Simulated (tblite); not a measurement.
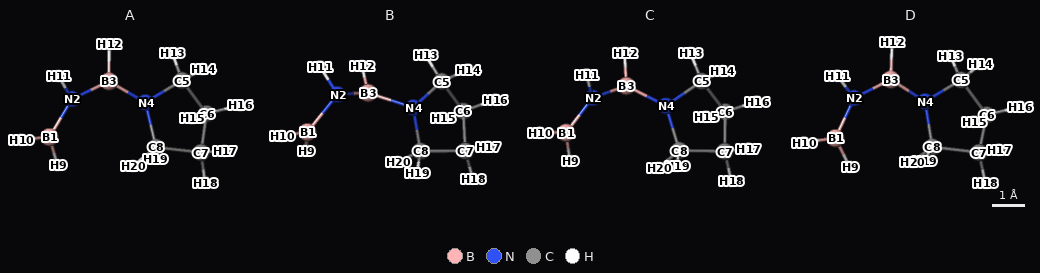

4 geometries from one relaxation of C₄H₁₂B₂N₂, in shuffled order. The picture is a ball-and-stick view, seen at a tilt.

Theory: tblite 0.8.0, GFN2-xTB geometry optimisation, gas phase. 

### Order the frames from highest to lowest energy.

B, C, A, D. They are steps 0, 12, 31, 106, at +52.6 kcal/mol, +10.4 kcal/mol, +2.29 kcal/mol relative to the last. Over 106 geometry steps the energy falls by 52.6 kcal/mol. The atom that moves furthest after the best rigid fit is H12 (1.29 Å). By element the largest moves are H 1.29 Å, N 0.55 Å, B 0.50 Å, C 0.32 Å. Some distances before and after: B1–N2 1.529 → 1.394 Å, B3–N4 1.508 → 1.388 Å, N2–B3 1.500 → 1.447 Å, N2–H11 1.046 → 1.011 Å. Among the angles between lasting bonds that change: B1–N2–B3 110.1° → 136.0°, B3–N4–C8 114.9° → 128.2°, B3–N4–C5 111.0° → 122.4°.

Timing: the GFN2-xTB geometry optimisation behind this (20 atoms in its input) needed 1.8 s (wall time) on one thread of Intel Xeon at 2.5 GHz, with a peak memory of 0.18 GiB. The host was shared, so the time is rough.
